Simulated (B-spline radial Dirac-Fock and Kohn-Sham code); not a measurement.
Atomic Pu, configuration [Rn] 5f6 7s1 7p1, which is not the ground configuration. The calculation used the impulse approximation on Dirac–Fock orbitals (average of configuration) (a radial B-spline solver). Open shells are averaged over j.

What should this plot look like? Compton profiles of the subshells 1s1/2 and 7s1/2, per electron.

1s1/2: J(0) = 0.00718, half width 57 a.u., ⟨p⟩ = 116 a.u.; 7s1/2: J(0) = 1.85, half width 0.23 a.u., ⟨p⟩ = 0.583 a.u. Of these the tallest at pz = 0 is 7s1/2.

The result:

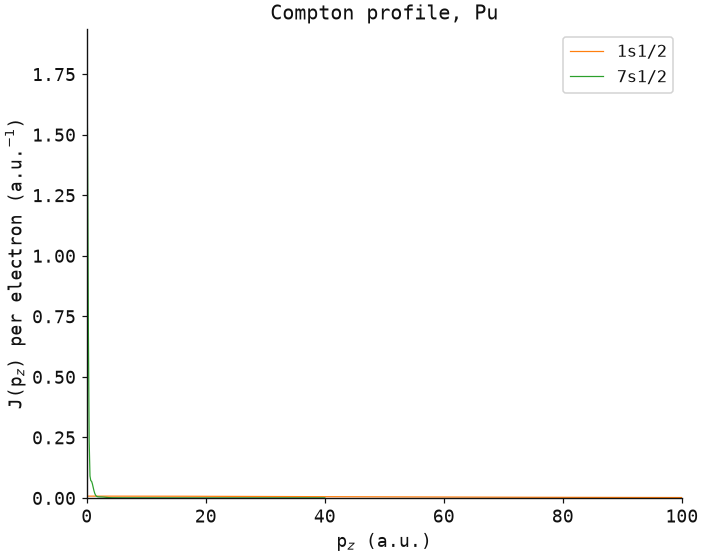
